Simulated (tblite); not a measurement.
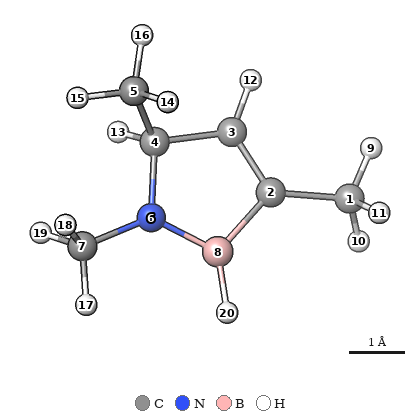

Figure 1. The structure as given in the input (ball-and-stick view, seen at a tilt; atoms are numbered from 1 in the order of the input). Bond lengths as drawn: B–C 1.56 Å, B–H 1.17 Å, B–N 1.39 Å, C–C 1.34 to 1.53 Å, C–H 1.08 to 1.10 Å and C–N 1.44 to 1.45 Å.

**Frequency calculation, with input and output: C₆H₁₂BN**

System: C₆H₁₂BN.
Method: GFN2-xTB harmonic vibrations, gas phase (tblite 0.8.0).

It belongs to a series of runs on one base structure; here: ring closed by a new C-C bond.

**Input**
```
{"job": {"kind": "ir", "xc": "GFN2-xTB", "basis": "xTB"}, "charge": 0, "multiplicity": 1}
C      2.880973    -0.785985    -0.539800
C      1.431043    -0.440433    -0.437158
C      0.937860     0.794490    -0.573546
C     -0.550485     0.836527    -0.397292
C     -0.953809     1.743146     0.769636
N     -0.900637    -0.555379    -0.174587
C     -2.291625    -0.881483    -0.018968
B      0.212348    -1.383415    -0.174416
H      3.485731     0.089243    -0.773258
H      3.033663    -1.537354    -1.313565
H      3.228483    -1.211543     0.401263
H      1.488490     1.701795    -0.770875
H     -1.042208     1.200376    -1.313243
H     -0.516436     1.366196     1.691431
H     -2.035108     1.782115     0.879965
H     -0.589191     2.752141     0.594875
H     -2.410471    -1.962785    -0.042644
H     -2.689025    -0.512535     0.932785
H     -2.884346    -0.444825    -0.829752
H      0.159599    -2.539613    -0.022369
```

The first line tells a small driver script what to run in tblite; the rest is the geometry in Å.

Launched with:
```bash
OMP_NUM_THREADS=1 python <driver script> task.json out
```

**What the program printed**
```
mode    cm-1     km/mol
  1     105.0      0.46
  2     128.1      0.59
  3     141.4      0.63
  4     171.9      1.26
  5     202.4      0.01
  6     252.5      1.64
  7     275.1      0.58
  8     331.2      0.31
  9     409.0      0.26
 10     462.1      0.63
 11     508.4      4.23
 12     519.1      0.53
 13     659.8      3.09
 14     743.0     45.85
 15     813.4     16.56
 16     828.5     19.20
 17     845.3      6.43
 18     955.4      4.01
 19     979.7     25.18
 20    1015.1      9.44
 21    1018.4      6.86
 22    1039.2      8.22
 23    1070.0     16.27
 24    1082.7     10.59
 25    1099.6      2.12
 26    1117.3      6.04
 27    1194.6     23.20
 28    1229.7     15.62
 29    1258.7     20.74
 30    1278.2      1.67
 31    1295.3     11.20
 32    1393.8      3.07
 33    1397.3      2.28
 34    1408.4     14.76
 35    1450.8     64.77
 36    1480.0      5.83
 37    1481.2      2.12
 38    1489.0      7.80
 39    1490.7      7.02
 40    1498.7      4.09
 41    1505.1      3.28
 42    1658.8      3.47
 43    2658.5    192.41
 44    2843.6     70.24
 45    2919.7     49.69
 46    2944.9     61.94
 47    2999.8     34.39
 48    3011.1     43.39
 49    3016.0     38.99
 50    3029.5     40.88
 51    3032.3     22.58
 52    3038.1     27.62
 53    3042.5     25.35
 54    3072.5     69.53
```

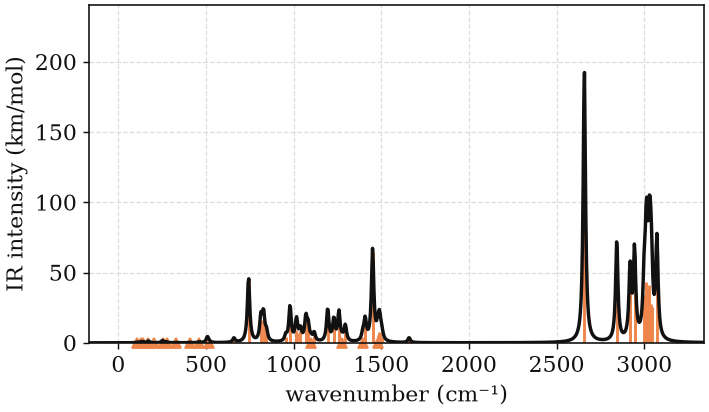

Figure 2. Harmonic infrared spectrum, unscaled: sticks (degenerate modes added up, dark ones marked on the axis) with a Lorentzian envelope of 16 cm⁻¹ full width, scaled to the tallest stick. 54 modes from 105 to 3072 cm⁻¹, none imaginary. The strongest line is at 2658 cm⁻¹ (192 km/mol).

**Key numbers**

- outcome: converged
- total energy: −629.7344 eV
- zero-point energy: 107.0640 kcal/mol
- hardware: 1 CPU thread, shared host
- wall time: 1 s
- peak memory: 0.18 GiB

Hardware used: one thread of Arm Neoverse N1. The machine was shared with other jobs.
